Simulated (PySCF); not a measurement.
C4H10OSSi (SMILES C=CS[SiH2]COC)

The calculation's input:

```
{"job": {"kind": "nmr", "xc": "PBE0", "basis": "pcSseg-1"}, "charge": 0, "multiplicity": 1}
C     -3.222432     0.745117    -0.007980
C     -2.050033     0.151497     0.122677
S     -1.846706    -1.597183    -0.054133
Si     0.196318    -1.882140     0.549036
C      1.380364    -0.764441    -0.447215
O      1.163281     0.551510     0.027067
C      1.983225     1.509674    -0.588282
H     -4.117412     0.186839    -0.219534
H     -3.318927     1.812356     0.094746
H     -1.140106     0.689750     0.330864
H      0.329495    -1.548269     1.962498
H      0.429684    -3.284109     0.232659
H      1.198395    -0.812279    -1.530515
H      2.427945    -1.054643    -0.285688
H      1.719207     2.474518    -0.158894
H      1.817248     1.533354    -1.672787
H      3.043454     1.300480    -0.398032
```

Run with:

```sh
OMP_NUM_THREADS=1 python probes_run.py task.json out
```

Geometry: GFN2-xTB.

These are results of PBE0/pcSseg-1, SCF density, gas phase, non-relativistic (PySCF 2.14.0), not measurements.

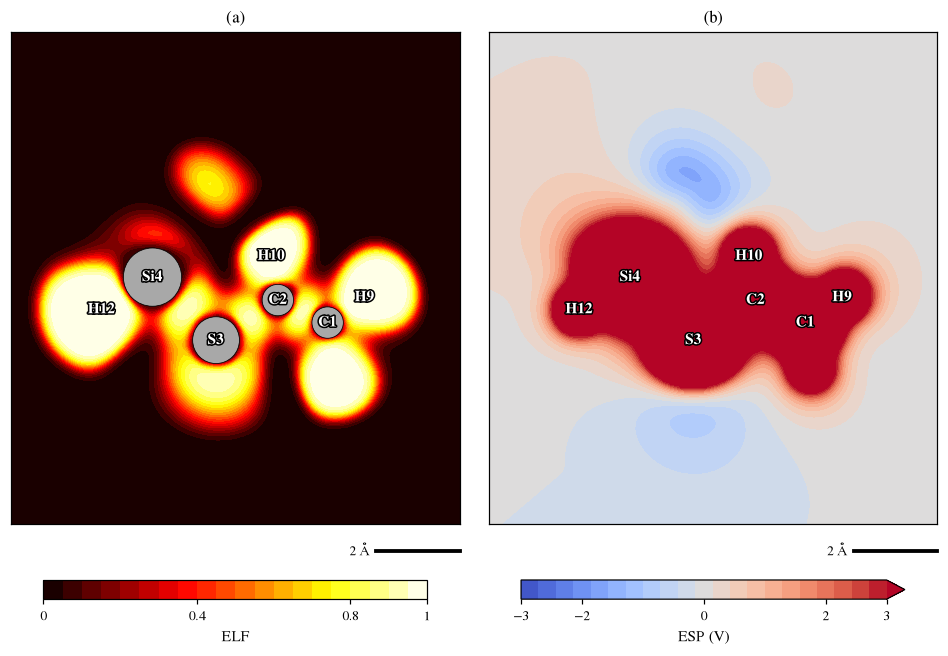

Figure 1. (a) electron localisation function; (b) molecular electrostatic potential on the plane of atoms C2, S3 and Si4. Grey discs cover the atomic cores in the ELF map.

> What does the map show?

- Atoms in the plane: C, S, Si and H.
- C–C (1.32 Å): the ELF peaks at about 0.95 between the atoms: a multiple bond.
- C–S (1.77 Å): the ELF peaks at about 0.90 between the atoms (a covalent bond).
- Si–S (2.15 Å): the ELF peaks at about 0.95 between the atoms, as expected for a covalent bond.
- C–H (1.08 Å): the ELF climbs to about 1 towards the hydrogen, as it does in any bond to H: a covalent bond by its length.
- Si–H (1.46 Å): the ELF climbs to about 1 towards the hydrogen.
- The ELF also peaks beside S3, away from the bonds: lone-pair regions.
- In this plane, outside the dense part of the molecule, the potential is most negative (−1.6 V) near O6, which lies off the plane.

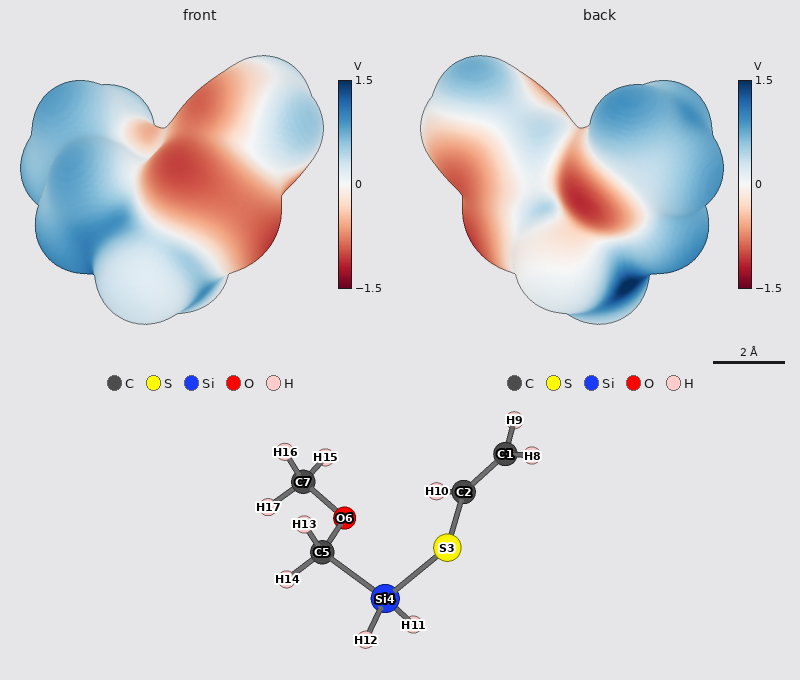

Figure 2. The molecular electrostatic potential painted on the density surface at 0.002 e/bohr³, seen from the front and from behind; red is negative and blue positive. The bare structure is drawn below in the same view.

> Describe the electrostatic potential map.

The most negative region (about −1.1 V) lies over S3 and O6, the most positive (about +1.4 V) over Si4.

Time and hardware: the PBE0/pcSseg-1 NMR shielding run behind this (17 atoms in its input) took 68 s of wall time on one thread of Arm Neoverse N1, with a peak memory of 0.75 GiB. The host was shared with other jobs, which can slow a run.
